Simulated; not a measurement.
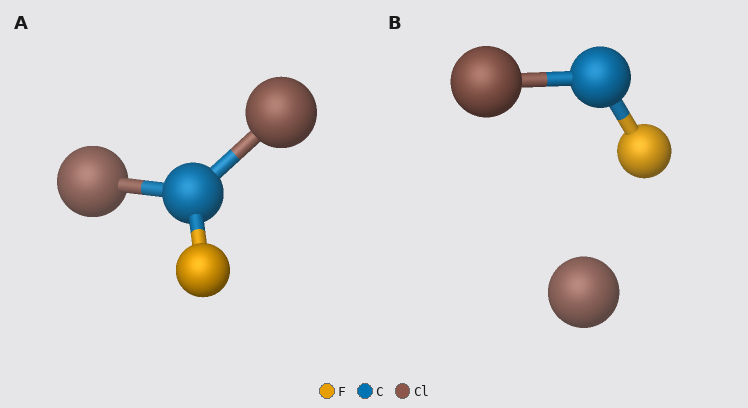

2 stationary structures of one formula. State: charge +1, singlet. Geometries: PBE0-D4/def2-TZVP. Electronic energies: B3LYP-D4/def2-TZVPP, without zero-point energy. No frequency run is at hand to confirm each as a minimum.

Question: Which structure is the most stable?

Answer: A is lowest (C2v); B lies 5.358 eV above it (Cs).

Timing: of two timed runs behind this (B3LYP-D4/def2-TZVPP; inputs of 4 atoms), the shorter took 2 s of wall time and the longer 2.3 s, on 2 threads of Arm Neoverse V1. The hosts were shared, and the program was a development build.
